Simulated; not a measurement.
AlNH3BrCl2: geometry relaxation (part 1 of 2)

AlNH3BrCl2, computed with RKS PBE/def2-SVP.

The input holds or restrains some coordinates. It belongs to a series of runs on one base structure; here: pulled along the bonds that form and break, towards end B. Figures and captions count atoms from 1; the log counts them from 0 in places.

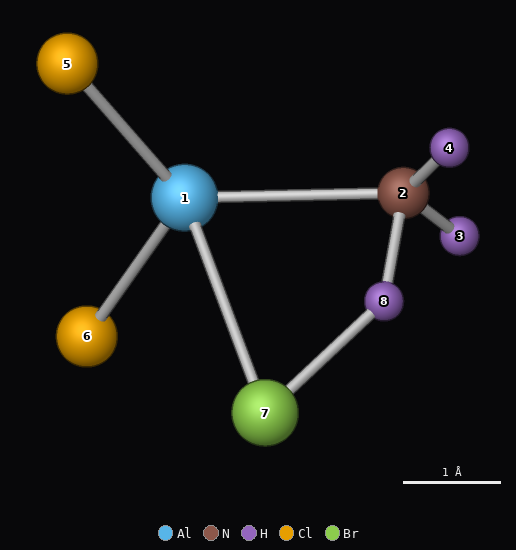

The structure as given in the input (ball-and-stick view, seen at a tilt; atoms are numbered from 1 in the order of the input). Sticks mark near contacts. Bond lengths as drawn: Al–Br 2.71 Å, Al–Cl 2.23 Å, Al–N 2.27 Å, Br–H 1.78 Å and H–N 1.06 to 1.29 Å.

## Key numbers

| quantity | value |
| --- | --- |
| outcome | converged under the restraints of the input |
| total energy | −103187.4448 eV |
| mean-field energy | −103187.4448 eV |
| largest force (length of the vector) at the end, held atoms and coordinates included | 1.500 eV/Å |
| hardware | 4 threads of AMD EPYC 7571, 32 GiB of memory available, shared host |
| wall time | 29 s (CPU time 1.7 min) |
| peak memory | 0.19 GiB |

## The input
```yaml
crystal:
  periodic: [false, false, false]
  atoms:
    - { symbol: Al, position_ang: [0.0, 0.0, 0.0] }
    - { symbol: "N", position_ang: [0.0, 0.0, 2.27] }
    - { symbol: H, position_ang: [-0.877, -0.2713, 2.8] }
    - { symbol: H, position_ang: [0.877, 0.2713, 2.8] }
    - { symbol: Cl, position_ang: [1.9312, 0.0, -1.115] }
    - { symbol: Cl, position_ang: [-1.9312, 0.0, -1.115] }
    - { symbol: Br, position_ang: [-0.7885, 2.4479, 0.8545] }
    - { symbol: H, position_ang: [-0.3926, 1.2189, 2.0782] }
basis:
  gaussian: { orbitals: def2-SVP }
hamiltonian:
  xc: pbe
relax:
  f_tol: 0.15
  max_steps: 25
  restrain:
    - { distance: [0, 6], at: 2.41, k: 30.0 }
    - { distance: [7, 1], at: 1.06, k: 30.0 }
    - { distance: [0, 1], at: 3.12, k: 30.0 }
    - { distance: [7, 6], at: 2.75, k: 30.0 }
output:
  orbitals: {}
```

Launched with:
```bash
dft run input.yaml --threads 4 --pin off --max-ram 5120MiB --backend cpu --events-out ev --progress --plain --runs-dir out
```

## What the program printed
```
The last accepted step is kept in [file] (removed where the run ends without a failure and the disk answers)
Engine: dft, x86_64-unknown-linux-gnu
Functional definition: PBE
  parameter kappa = 0.804
  parameter beta = 0.06672455060314922
  exchange = pbe_x(kappa = kappa, mu = beta*pi^2/3)
  correlation = pbe_c(beta = beta)
1274 factors; their error is unknown
mean field evaluation 1: about -103179.0953 eV, gradient 5.7e1 eV
mean field evaluation 2: about -103148.6122 eV, gradient 1.1e2 eV
mean field evaluation 4: about -103185.6902 eV, gradient 1.1e1 eV
mean field evaluation 8: about -103186.0151 eV, gradient 1.4e-1 eV
mean field evaluation 16: about -103185.9080 eV, gradient 6.1e-4 eV
mean field -103185.90797730 eV, -3792.0121762454 hartree, gradient 1.1e-5 eV, S^2 0.000000; 0 other end points of the search recorded, 0 dependent functions left out
the calculation of the forces begins
reference -103185.90801508 eV, -3792.0121776336 hartree; 46, 46 occupied and 69, 69 virtual orbitals, 1274 factors
relax step   1: F+E_penalty+E_count = -103185.90797730 eV  Δ(F+E_penalty+E_count) = +0.000e0 eV  max|allowed force component| = 2.253e0 eV/Å  E_restraint = 27.15928178 eV  max|allowed force component, restraints' pulls added| = 2.877e1 eV/Å  Δτ_max = 0.0000 Å  (29 SCF iters, accepted)
  distance Al 0 - Br 6 = 2.7100 Å
  distance H 7 - N 1 = 1.2949 Å
  distance Al 0 - N 1 = 2.2700 Å
  distance H 7 - Br 6 = 1.7789 Å
these checks for a lower state are left out or cut short: starts, cluster_reference, orbital_swaps, neighbouring_geometries, increment
1274 factors; their error is unknown
mean field -103186.18889143 eV, -3792.0224996493 hartree, gradient 7.8e-6 eV, S^2 0.000000; 0 other end points of the search recorded, 0 dependent functions left out
the calculation of the forces begins
reference -103186.18892913 eV, -3792.0225010347 hartree; 46, 46 occupied and 69, 69 virtual orbitals, 1274 factors
relax step   2: F+E_penalty+E_count = -103186.18889143 eV  Δ(F+E_penalty+E_count) = -2.809e-1 eV  max|allowed force component| = 3.520e0 eV/Å  E_restraint = 11.98266713 eV  max|allowed force component, restraints' pulls added| = 1.631e1 eV/Å  Δτ_max = 0.1950 Å  (35 SCF iters, accepted)
  distance Al 0 - Br 6 = 2.6603 Å
  distance H 7 - N 1 = 1.1374 Å
  distance Al 0 - N 1 = 2.5319 Å
  distance H 7 - Br 6 = 2.1301 Å
these checks for a lower state are left out or cut short: starts, cluster_reference, orbital_swaps, neighbouring_geometries, increment
1274 factors; their error is unknown
mean field evaluation 32: about -103186.2070 eV, gradient 1.6e-1 eV
mean field -103186.20702527 eV, -3792.0231660556 hartree, gradient 4.7e-6 eV, S^2 0.000000; 0 other end points of the search recorded, 0 dependent functions left out
the calculation of the forces begins
reference -103186.20706310 eV, -3792.0231674457 hartree; 46, 46 occupied and 69, 69 virtual orbitals, 1274 factors
relax step   3: F+E_penalty+E_count = -103186.20702527 eV  Δ(F+E_penalty+E_count) = -1.813e-2 eV  max|allowed force component| = 3.525e0 eV/Å  E_restraint = 3.44872999 eV  max|allowed force component, restraints' pulls added| = 8.453e0 eV/Å  Δτ_max = 0.1949 Å  (35 SCF iters, accepted)
  distance Al 0 - Br 6 = 2.5477 Å
  distance H 7 - N 1 = 1.0074 Å
  distance Al 0 - N 1 = 2.7870 Å
  distance H 7 - Br 6 = 2.4380 Å
these checks for a lower state are left out or cut short: starts, cluster_reference, orbital_swaps, neighbouring_geometries, increment
1274 factors; their error is unknown
mean field -103186.49606069 eV, -3792.0337879113 hartree, gradient 1.2e-5 eV, S^2 0.000000; 0 other end points of the search recorded, 0 dependent functions left out
the calculation of the forces begins
reference -103186.49609929 eV, -3792.0337893299 hartree; 46, 46 occupied and 69, 69 virtual orbitals, 1274 factors
relax step   4: F+E_penalty+E_count = -103186.49606069 eV  Δ(F+E_penalty+E_count) = -2.890e-1 eV  max|allowed force component| = 2.874e0 eV/Å  E_restraint = 0.35836272 eV  max|allowed force component, restraints' pulls added| = 2.631e0 eV/Å  Δτ_max = 0.1948 Å  (28 SCF iters, accepted)
  distance Al 0 - Br 6 = 2.4269 Å
  distance H 7 - N 1 = 1.0284 Å
  distance Al 0 - N 1 = 3.0027 Å
  distance H 7 - Br 6 = 2.6560 Å
these checks for a lower state are left out or cut short: starts, cluster_reference, orbital_swaps, neighbouring_geometries, increment
1274 factors; their error is unknown
mean field -103187.13838080 eV, -3792.0573927397 hartree, gradient 2.5e-5 eV, S^2 0.000000; 0 other end points of the search recorded, 0 dependent functions left out
the calculation of the forces begins
reference -103187.13841985 eV, -3792.0573941748 hartree; 46, 46 occupied and 69, 69 virtual orbitals, 1274 factors
relax step   5: F+E_penalty+E_count = -103187.13838080 eV  Δ(F+E_penalty+E_count) = -6.423e-1 eV  max|allowed force component| = 2.582e0 eV/Å  E_restraint = 0.02651437 eV  max|allowed force component, restraints' pulls added| = 2.047e0 eV/Å  Δτ_max = 0.1948 Å  (32 SCF iters, accepted)
  distance Al 0 - Br 6 = 2.3804 Å
  distance H 7 - N 1 = 1.0473 Å
  distance Al 0 - N 1 = 3.1022 Å
  distance H 7 - Br 6 = 2.7703 Å
these checks for a lower state are left out or cut short: starts, cluster_reference, orbital_swaps, neighbouring_geometries, increment
1274 factors; their error is unknown
mean field -103187.28868717 eV, -3792.0629163972 hartree, gradient 2.5e-5 eV, S^2 0.000000; 0 other end points of the search recorded, 0 dependent functions left out
the calculation of the forces begins
reference -103187.28872668 eV, -3792.0629178491 hartree; 46, 46 occupied and 69, 69 virtual orbitals, 1274 factors
relax step   6: F+E_penalty+E_count = -103187.28868717 eV  Δ(F+E_penalty+E_count) = -1.503e-1 eV  max|allowed force component| = 1.817e0 eV/Å  E_restraint = 0.02837070 eV  max|allowed force component, restraints' pulls added| = 1.116e0 eV/Å  Δτ_max = 0.2000 Å  (27 SCF iters, accepted)
  distance Al 0 - Br 6 = 2.3781 Å
  distance H 7 - N 1 = 1.0497 Å
  distance Al 0 - N 1 = 3.0980 Å
  distance H 7 - Br 6 = 2.7668 Å
these checks for a lower state are left out or cut short: starts, cluster_reference, orbital_swaps, neighbouring_geometries, increment
1274 factors; their error is unknown
mean field evaluation 64: about -103187.3967 eV, gradient 2.1e-5 eV
mean field -103187.39668838 eV, -3792.0668853685 hartree, gradient 2.1e-5 eV, S^2 0.000000; 0 other end points of the search recorded, 0 dependent functions left out
the calculation of the forces begins
reference -103187.39672870 eV, -3792.0668868503 hartree; 46, 46 occupied and 69, 69 virtual orbitals, 1274 factors
relax step   7: F+E_penalty+E_count = -103187.39668838 eV  Δ(F+E_penalty+E_count) = -1.080e-1 eV  max|allowed force component| = 1.337e0 eV/Å  E_restraint = 0.04079451 eV  max|allowed force component, restraints' pulls added| = 1.132e0 eV/Å  Δτ_max = 0.1995 Å  (27 SCF iters, accepted)
  distance Al 0 - Br 6 = 2.3794 Å
  distance H 7 - N 1 = 1.0666 Å
  distance Al 0 - N 1 = 3.0932 Å
  distance H 7 - Br 6 = 2.7820 Å
these checks for a lower state are left out or cut short: starts, cluster_reference, orbital_swaps, neighbouring_geometries, increment
1274 factors; their error is unknown
mean field -103187.42868948 eV, -3792.0680613873 hartree, gradient 2.5e-5 eV, S^2 0.000000; 0 other end points of the search recorded, 0 dependent functions left out
the calculation of the forces begins
reference -103187.42872976 eV, -3792.0680628672 hartree; 46, 46 occupied and 69, 69 virtual orbitals, 1274 factors
relax step   8: F+E_penalty+E_count = -103187.42868948 eV  Δ(F+E_penalty+E_count) = -3.200e-2 eV  max|allowed force component| = 1.154e0 eV/Å  E_restraint = 0.03353989 eV  max|allowed force component, restraints' pulls added| = 5.738e-1 eV/Å  Δτ_max = 0.0639 Å  (27 SCF iters, accepted)
  distance Al 0 - Br 6 = 2.3785 Å
  distance H 7 - N 1 = 1.0558 Å
  distance Al 0 - N 1 = 3.0917 Å
  distance H 7 - Br 6 = 2.7707 Å
these checks for a lower state are left out or cut short: starts, cluster_reference, orbital_swaps, neighbouring_geometries, increment
1274 factors; their error is unknown
mean field -103187.44480853 eV, -3792.0686537513 hartree, gradient 2.7e-5 eV, S^2 0.000000; 0 other end points of the search recorded, 0 dependent functions left out
the calculation of the forces begins
reference -103187.44484862 eV, -3792.0686552246 hartree; 46, 46 occupied and 69, 69 virtual orbitals, 1274 factors
relax step   9: F+E_penalty+E_count = -103187.44480853 eV  Δ(F+E_penalty+E_count) = -1.612e-2 eV  max|allowed force component| = 1.273e0 eV/Å  E_restraint = 0.03406035 eV  max|allowed force component, restraints' pulls added| = 8.947e-2 eV/Å  Δτ_max = 0.1688 Å  (25 SCF iters, accepted)
  distance Al 0 - Br 6 = 2.3765 Å
  distance H 7 - N 1 = 1.0453 Å
  distance Al 0 - N 1 = 3.0907 Å
  distance H 7 - Br 6 = 2.7584 Å
1274 factors; their error is unknown
mean field evaluation 96: about -103187.4448 eV, gradient 1.2e-3 eV
```

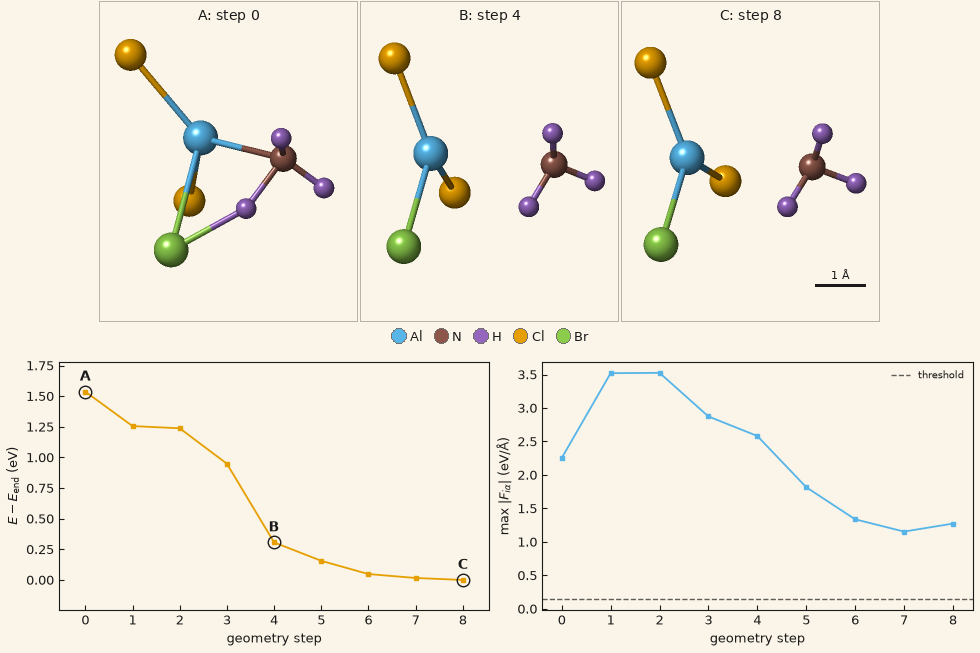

Frames of the restrained relaxation (ball-and-stick view, seen at a tilt) above the curves, on which the letters mark them (the first geometry is step 0 here and step 1 in the log).

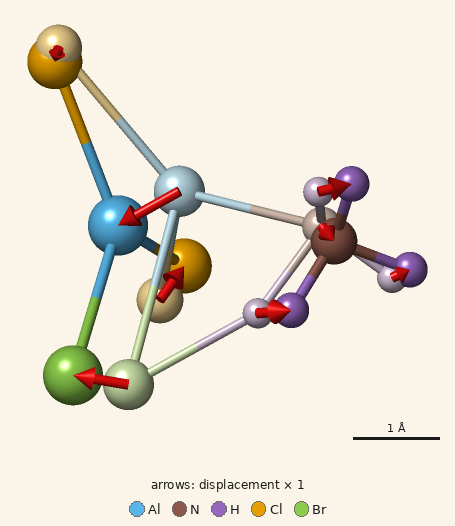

Start (faint) and end (solid) with the displacements as red arrows, at true length (ball-and-stick view, seen at a tilt). The two geometries are laid on each other by the best rigid fit. After 8 geometry steps the energy has fallen by 1.537 eV. Largest force component: 2.3 eV/Å at the start, 1.3 eV/Å at the end. The largest move after the best rigid fit is that of Al1, 0.84 Å. By element the largest moves are Al 0.84 Å, Br 0.66 Å, Cl 0.53 Å, H 0.50 Å, N 0.27 Å. Among the contacts that change: Br7–H8 1.779 → 2.758 Å, Al1–N2 2.270 → 3.091 Å, Al1–Br7 2.710 → 2.376 Å, N2–H8 1.295 → 1.045 Å. Bonds break: Br7–H8 (1.78 → 2.76 Å). Among the angles that change: Cl6–Al1–Br7 84.6° → 119.1°, H3–N2–H8 93.7° → 108.6°, H4–N2–H8 94.8° → 107.8°. (Atoms are counted from 1 in the order of the input.)
